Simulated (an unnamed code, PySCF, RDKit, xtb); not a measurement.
# C2H10N2Si3: ranking a sample of isomers, part 3 of 3

Which of a sample of isomers of C2H10N2Si3 is the most stable in the gas at 298.15 K, and what are its properties? The sample is small against all isomers, and the most stable one of this formula need not be in it.

xtb, the unnamed code and PySCF; isolated molecules. The steps go on from the part before.

## (14) Electronic excitations (TD-PBE0/def2-SVPD)

An in-house driver calls PySCF's response routines at TD-PBE0/def2-SVPD; it has no typed input.

The log of the run:

```text
coarse grid: 15368 points
cycle   1  E = -1059.0695192735  dE =  2.572e-01  |g| = 5.615e-01  |ddm| = 5.017e+00
cycle   2  E = -1058.9299833283  dE =  1.395e-01  |g| = 9.555e-01  |ddm| = 1.739e+00
cycle   3  E = -1059.1352491378  dE = -2.053e-01  |g| = 2.091e-01  |ddm| = 1.085e+00
cycle   4  E = -1059.1440885086  dE = -8.839e-03  |g| = 6.689e-02  |ddm| = 2.229e-01
cycle   5  E = -1059.1449779867  dE = -8.895e-04  |g| = 2.424e-02  |ddm| = 9.818e-02
cycle   6  E = -1059.1451303690  dE = -1.524e-04  |g| = 4.050e-03  |ddm| = 3.111e-02
cycle   7  E = -1059.1451347877  dE = -4.419e-06  |g| = 6.204e-04  |ddm| = 7.056e-03
final grid: 133904 points
cycle   8  E = -1059.2716428528  dE = -1.641e-05  |g| = 6.286e-03  |ddm| = 7.534e-02
cycle   9  E = -1059.2716334191  dE =  9.434e-06  |g| = 8.961e-03  |ddm| = 1.725e-02
cycle  10  E = -1059.2716521927  dE = -1.877e-05  |g| = 1.508e-03  |ddm| = 1.006e-02
cycle  11  E = -1059.2716526981  dE = -5.055e-07  |g| = 3.251e-04  |ddm| = 1.501e-03
cycle  12  E = -1059.2716527178  dE = -1.968e-08  |g| = 1.469e-04  |ddm| = 4.773e-04
cycle  13  E = -1059.2716527227  dE = -4.907e-09  |g| = 2.687e-05  |ddm| = 1.855e-04
cycle  14  E = -1059.2716527229  dE = -2.121e-10  |g| = 4.354e-06  |ddm| = 5.213e-05
converged SCF energy = -1059.2716527229

Static polarisability (au): isotropic 111.004, principal 101.219 112.290 119.502

Singlet excitations
state   eV       nm        f      main configurations
  1   5.7449    215.8   0.00943   H->L 0.98
  2   6.3151    196.3   0.00626   H->L+1 0.97
  3   6.8507    181.0   0.00048   H-2->L 0.37, H-3->L 0.31
  4   7.0326    176.3   0.00460   H->L+3 0.61, H->L+2 0.34
  5   7.1067    174.5   0.02099   H->L+2 0.50, H->L+4 0.25, H->L+3 0.21
  6   7.2425    171.2   0.00572   H-5->L 0.17, H-1->L 0.17, H-4->L 0.16
  7   7.3515    168.7   0.03221   H->L+4 0.67, H->L+2 0.15, H->L+3 0.13
  8   7.3613    168.4   0.00186   H-5->L+1 0.31, H-4->L+1 0.24, H-1->L 0.09

Triplet excitations (Tamm-Dancoff, eV): 5.4074 5.7284 6.0763
```

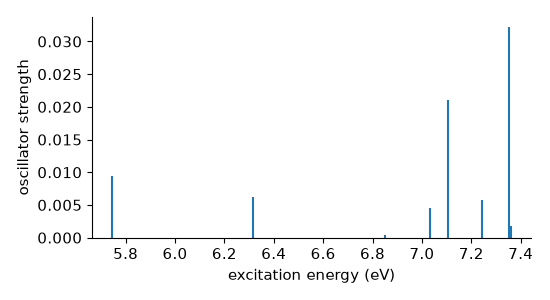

Vertical excitations as sticks.

The roots found:

```
excited state  energy (eV)  strength
            1        5.745    0.0094
            2        6.315    0.0063
            3        6.851    0.0005
            4        7.033    0.0046
            5        7.107    0.0210
            6        7.242    0.0057
            7        7.351    0.0322
            8        7.361    0.0019
```

## (15) NMR shieldings (GIAO PBE0/pcSseg-1)

An in-house driver calls PySCF's response routines at GIAO PBE0/pcSseg-1; it has no typed input.

The log of the run:

```text
coarse grid: 15368 points
cycle   1  E = -1059.5074320479  dE =  2.907e-01  |g| = 5.877e-01  |ddm| = 3.739e+00
cycle   2  E = -1059.3661828637  dE =  1.412e-01  |g| = 9.843e-01  |ddm| = 1.076e+00
cycle   3  E = -1059.5762796813  dE = -2.101e-01  |g| = 2.198e-01  |ddm| = 7.187e-01
cycle   4  E = -1059.5858369359  dE = -9.557e-03  |g| = 6.438e-02  |ddm| = 1.460e-01
cycle   5  E = -1059.5866319150  dE = -7.950e-04  |g| = 2.422e-02  |ddm| = 6.469e-02
cycle   6  E = -1059.5867698457  dE = -1.379e-04  |g| = 4.560e-03  |ddm| = 2.354e-02
cycle   7  E = -1059.5867748620  dE = -5.016e-06  |g| = 5.508e-04  |ddm| = 4.587e-03
final grid: 133904 points
cycle   8  E = -1059.6225845633  dE = -1.641e-05  |g| = 6.460e-03  |ddm| = 2.050e-02
cycle   9  E = -1059.6225756825  dE =  8.881e-06  |g| = 9.009e-03  |ddm| = 1.167e-02
cycle  10  E = -1059.6225937176  dE = -1.804e-05  |g| = 1.702e-03  |ddm| = 7.062e-03
cycle  11  E = -1059.6225943143  dE = -5.968e-07  |g| = 4.661e-04  |ddm| = 1.147e-03
cycle  12  E = -1059.6225943533  dE = -3.898e-08  |g| = 1.883e-04  |ddm| = 3.750e-04
cycle  13  E = -1059.6225943612  dE = -7.828e-09  |g| = 2.596e-05  |ddm| = 1.518e-04
cycle  14  E = -1059.6225943613  dE = -1.601e-10  |g| = 7.624e-06  |ddm| = 3.140e-05
converged SCF energy = -1059.6225943613

GIAO shielding tensors (ppm)
atom      isotropic    diamagn.    paramagn.     s11        s22        s33       span
  0 C      186.447     257.588     -71.141    175.512    186.990    196.837     21.326
  1 C       57.007     265.705    -208.698    -63.052    -53.916    287.989    351.042
  2 N      265.032     334.366     -69.334    243.828    267.480    283.790     39.962
  3 N     -101.353     338.389    -439.742   -306.677   -285.626    288.245    594.922
  4 Si     364.911     882.064    -517.153    314.376    368.424    411.931     97.555
  5 Si     394.891     880.260    -485.369    358.504    362.824    463.343    104.839
  6 Si     410.797     880.084    -469.287    353.412    401.669    477.311    123.899
  7 H       31.196      29.939       1.258     27.023     27.258     39.309     12.286
  8 H       30.673      33.066      -2.393     26.315     29.268     36.435     10.120
  9 H       30.256      34.773      -4.518     25.365     28.950     36.451     11.086
 10 H       26.405      29.778      -3.373     22.517     25.043     31.657      9.140
 11 H       26.366      30.666      -4.300     22.908     25.497     30.693      7.785
 12 H       26.552      28.447      -1.895     22.889     24.536     32.230      9.340
 13 H       26.436      30.275      -3.839     22.943     24.633     31.731      8.788
 14 H       26.567      29.604      -3.037     23.073     25.560     31.070      7.997
 15 H       26.476      27.952      -1.476     23.009     25.096     31.324      8.316
 16 H       26.488      27.718      -1.230     23.136     24.520     31.809      8.673
```

Isotropic shieldings, averaged over atoms that the bond graph makes equivalent (absolute, not shifts):

```
        atoms  shielding (ppm)
           C1            186.4
           C2             57.0
           N3            265.0
           N4           -101.4
          Si5            364.9
          Si6            394.9
          Si7            410.8
  H8, H9, H10            30.71
     H11, H12            26.39
H13, H14, H15            26.52
     H16, H17            26.48
```

## (16) The cation at the same geometry (PBE0/def2-SVPD)

The input, input.yaml:

```yaml
crystal:
  periodic: [false, false, false]
  atoms:
    - {symbol: C, position_ang: [1.158336, -1.254291, -1.182515]}
    - {symbol: C, position_ang: [-1.423351, -0.955352, 1.821623]}
    - {symbol: N, position_ang: [0.180405, 1.073756, 0.449076]}
    - {symbol: "N", position_ang: [-1.828380, -2.036589, 1.708635]}
    - {symbol: Si, position_ang: [1.584934, 0.058853, 0.075254]}
    - {symbol: Si, position_ang: [-0.442888, 2.190730, -0.758342]}
    - {symbol: Si, position_ang: [-0.701095, 0.768015, 1.907461]}
    - {symbol: H, position_ang: [2.031657, -1.889940, -1.397173]}
    - {symbol: H, position_ang: [0.827096, -0.801441, -2.130218]}
    - {symbol: H, position_ang: [0.347403, -1.894558, -0.801934]}
    - {symbol: H, position_ang: [2.690501, 0.933801, -0.419081]}
    - {symbol: H, position_ang: [1.987614, -0.564005, 1.374362]}
    - {symbol: H, position_ang: [-0.694834, 3.531293, -0.150182]}
    - {symbol: H, position_ang: [-1.719837, 1.703591, -1.364085]}
    - {symbol: H, position_ang: [0.591257, 2.304307, -1.829308]}
    - {symbol: H, position_ang: [-1.847130, 1.711018, 2.019750]}
    - {symbol: H, position_ang: [0.148579, 0.790886, 3.127223]}
basis:
  gaussian: {orbitals: def2-SVPD}
total_charge: 1
magnetization: {spin_polarized: true, initial_magnetization: 1}
hamiltonian: {xc: pbe0}
```

On the command line:

```bash
dft run input.yaml --threads 4 --pin off --max-ram 7830MiB --events-out events.jsonl --progress --plain --runs-dir runs
```

The log of the run, shortened:

```text
Warning: RAYON_NUM_THREADS=4 ignored (pool sized by the plan → 4); use --threads N
[... 2 set-up lines as earlier in the session ...]
[...]
2063 factors; their error is unknown
[...]
mean field -28814.62180069 eV, -1058.9178199231 hartree, gradient 2.7e-5 eV, S^2 0.757996; 0 other end points of the search recorded, 0 dependent functions left out
reference -28814.62184804 eV, -1058.9178216634 hartree; 39, 38 occupied and 193, 194 virtual orbitals, 2063 factors
Total energy: -28814.62184804 eV, -1058.9178216634 hartree
```

Run time: 11 s. Hardware: 4 threads of Intel Xeon Platinum 8259CL at 2.50GHz (Skylake/Cascade Lake), shared host; peak memory 1.2 GiB.

Difference from the parent: 9.63 eV.

## (17) The anion at the same geometry (PBE0/def2-SVPD)

input.yaml: that of step 16 with these lines changed.

```diff
@@ -1 +1,4 @@
+basis:
+  gaussian:
+    orbitals: def2-SVPD
 crystal:
@@ -5,3 +8,3 @@
     - {symbol: C, position_ang: [-1.423351, -0.955352, 1.821623]}
-    - {symbol: N, position_ang: [0.180405, 1.073756, 0.449076]}
+    - {symbol: "N", position_ang: [0.180405, 1.073756, 0.449076]}
     - {symbol: "N", position_ang: [-1.828380, -2.036589, 1.708635]}
@@ -20,6 +23,9 @@
     - {symbol: H, position_ang: [0.148579, 0.790886, 3.127223]}
-basis:
-  gaussian: {orbitals: def2-SVPD}
-total_charge: 1
-magnetization: {spin_polarized: true, initial_magnetization: 1}
-hamiltonian: {xc: pbe0}
+magnetization:
+  spin_polarized: true
+  initial_magnetization: 1
+scf:
+  lower_state_search: "off"
+hamiltonian:
+  xc: {name: PBE0}
+total_charge: -1
```

On the command line:

```bash
dft run input.yaml --threads 4 --pin off --max-ram 7830MiB --events-out events.jsonl --progress --plain --runs-dir runs
```

The log of the run, shortened:

```text
Warning: RAYON_NUM_THREADS=4 ignored (pool sized by the plan → 4); use --threads N
[... 2 set-up lines as earlier in the session ...]
[...]
2063 factors; their error is unknown
[...]
mean field -28823.78557733 eV, -1059.2545825034 hartree, gradient 4.7e-6 eV, S^2 0.753693; 0 other end points of the search recorded, 0 dependent functions left out
reference -28823.78562841 eV, -1059.2545843806 hartree; 40, 39 occupied and 192, 193 virtual orbitals, 2063 factors
Total energy: -28823.78562841 eV, -1059.2545843806 hartree
Checks for a lower state left out: stability, starts, cluster_reference, orbital_swaps, neighbouring_geometries, increment
```

It took 8.4 s on 4 threads of Intel Xeon Platinum 8259CL at 2.50GHz (Skylake/Cascade Lake), shared host; peak memory 1 GiB.

Parent less the species with the added electron: -0.46 eV. The extra electron isn't bound at this geometry, so the number measures the basis, not the molecule.

## (18) The triplet at the same geometry (PBE0/def2-SVPD)

The input, input.yaml:

```yaml
basis:
  gaussian: {orbitals: def2-SVPD}
crystal:
  periodic: [false, false, false]
  atoms:
    - symbol: C
      position_ang: [1.158336, -1.254291, -1.182515]
    - symbol: C
      position_ang: [-1.423351, -0.955352, 1.821623]
    - symbol: N
      position_ang: [0.180405, 1.073756, 0.449076]
    - symbol: N
      position_ang: [-1.828380, -2.036589, 1.708635]
    - symbol: Si
      position_ang: [1.584934, 0.058853, 0.075254]
    - symbol: Si
      position_ang: [-0.442888, 2.190730, -0.758342]
    - symbol: Si
      position_ang: [-0.701095, 0.768015, 1.907461]
    - symbol: H
      position_ang: [2.031657, -1.889940, -1.397173]
    - symbol: H
      position_ang: [0.827096, -0.801441, -2.130218]
    - symbol: H
      position_ang: [0.347403, -1.894558, -0.801934]
    - symbol: H
      position_ang: [2.690501, 0.933801, -0.419081]
    - symbol: H
      position_ang: [1.987614, -0.564005, 1.374362]
    - symbol: H
      position_ang: [-0.694834, 3.531293, -0.150182]
    - symbol: H
      position_ang: [-1.719837, 1.703591, -1.364085]
    - symbol: H
      position_ang: [0.591257, 2.304307, -1.829308]
    - symbol: H
      position_ang: [-1.847130, 1.711018, 2.019750]
    - symbol: H
      position_ang: [0.148579, 0.790886, 3.127223]
magnetization: {spin_polarized: true, initial_magnetization: 2}
hamiltonian: {xc: {name: PBE0}}
```

On the command line:

```bash
dft run input.yaml --threads 4 --pin off --max-ram 7830MiB --events-out events.jsonl --progress --plain --runs-dir runs
```

The log of the run, shortened:

```text
Warning: RAYON_NUM_THREADS=4 ignored (pool sized by the plan → 4); use --threads N
[... 2 set-up lines as earlier in the session ...]
[...]
2063 factors; their error is unknown
[...]
mean field -28818.74999184 eV, -1059.0695281497 hartree, gradient 4.3e-5 eV, S^2 2.009426; 2 other end points of the search recorded, 0 dependent functions left out
reference -28818.75004114 eV, -1059.0695299616 hartree; 40, 38 occupied and 192, 194 virtual orbitals, 2063 factors
Total energy: -28818.75004114 eV, -1059.0695299616 hartree
```

Run time: 14 s. Hardware: 4 threads of Intel Xeon Platinum 8259CL at 2.50GHz (Skylake/Cascade Lake), shared host; peak memory 1.2 GiB.

It lies 5.50 eV above the singlet.

## (19) What came out

What follows sums up all 3 parts.

| quantity | value |
| --- | --- |
| lowest structure found | C[SiH2]N([SiH3])[SiH2]C#N, singlet |
| next finalist | N#CC[SiH2]N([SiH3])[SiH3], singlet, 12.4 kcal/mol higher in G |
| share at equilibrium, among the finalists | 100.0 % |
| funnel | 47 starts, 47 minima at GFN2-xTB, 8 screening runs, 3 relaxed, 3 ranked |
| dipole moment (PBE0/def2-SVPD) | 3.14 D |
| HOMO energy (PBE0/def2-SVPD) | -7.99 eV |
| LUMO energy (PBE0/def2-SVPD) | -1.01 eV |
| HOMO–LUMO gap (PBE0/def2-SVPD) | 6.99 eV |
| lowest excitation (TD-PBE0/def2-SVPD) | 5.74 eV (f = 0.009) |
| strongest of the states computed, same level | 7.35 eV (f = 0.032) |
| lowest triplet excitation, same level, Tamm-Dancoff | 5.41 eV |
| vertical ionisation energy | 9.63 eV |
| vertical electron affinity | -0.46 eV (unbound: the value depends on the basis) |
| vertical triplet less singlet | +5.50 eV |

In words: The search ends on `C[SiH2]N([SiH3])[SiH2]C#N`. The margin of 12.4 kcal/mol over the next finalist is beyond the usual error of the last level; it says nothing of structures that weren't ranked. HF/STO-3G, r2SCAN-D4/def2-SVP, PBE0-D3(BJ)/def2-SVP, HF/def2-SVP and MP2/def2-SVP already put its bonding pattern lowest among the structures in one piece; GFN2-xTB favours the singlet N#CC[SiH2]N([SiH3])[SiH3]. 6 minima inside the window were never screened. The search is not exhaustive (a finite list of starts, one conformer a finalist), so a lower isomer can't be ruled out. Only 12 drawn patterns were tried, so whole families of isomers are missing, and the result ranks this sample alone. The lowest isomer need not be the one that is made and kept in a bottle, which depends on barriers.
